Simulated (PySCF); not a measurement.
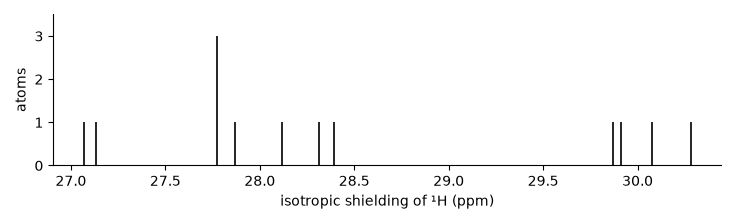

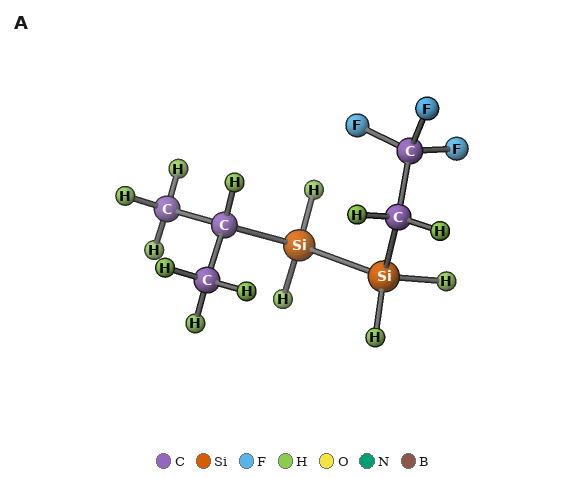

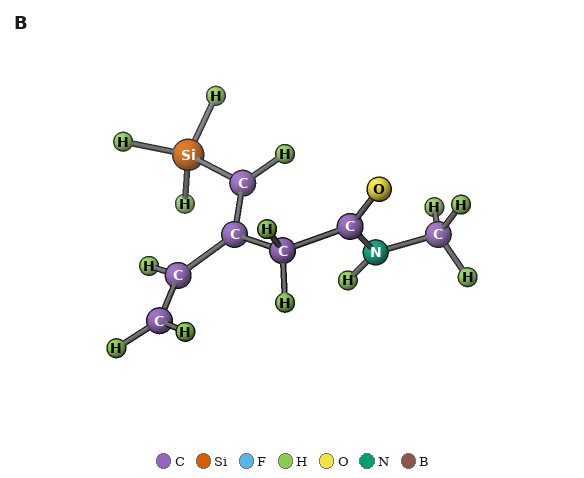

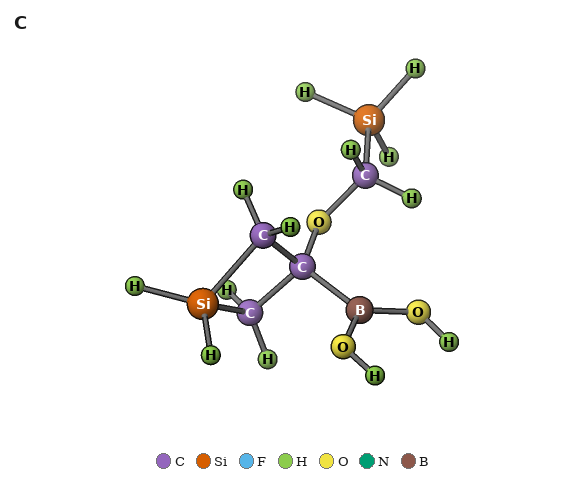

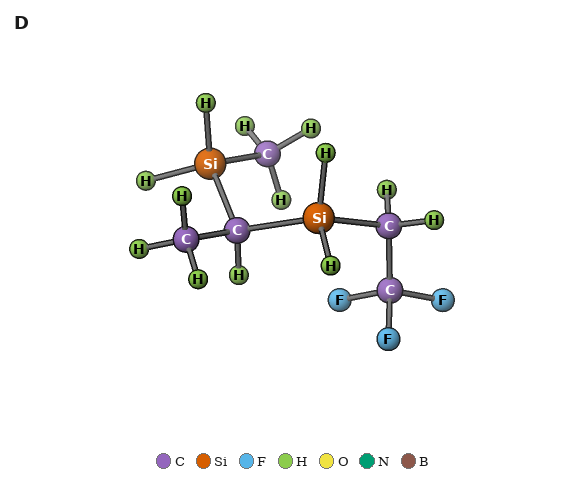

The sticks are computed shieldings of one of the molecules, for one fixed geometry (GFN2-xTB) with near-equal lines merged to their mean. Low shielding means a high chemical shift. Method: GIAO PBE0/pcSseg-1 NMR shielding, non-relativistic, gas phase (PySCF 2.14.0).

> Match the spectrum to a structure.

C, `OB(O)C1(OC[SiH3])C[SiH2]C1`. Its 13 H atoms give lines at 27.07, 27.13, 27.77 (3 atoms), 27.87, 28.12, 28.32, 28.39, 29.87, 29.91, 30.07, 30.28 ppm.

The geometry is semi-empirical. Around B, Si such bond lengths and angles can be off by a tenth of an ångström or more and by several degrees, and values that hang on the shape move with them.

Cost: 4 timed runs behind this (PBE0/pcSseg-1 NMR shielding; inputs of 23 atoms) took 1.9 to 2.4 min of wall time each, on one thread of Arm Neoverse N1. The hosts were shared with other jobs, which can slow a run.
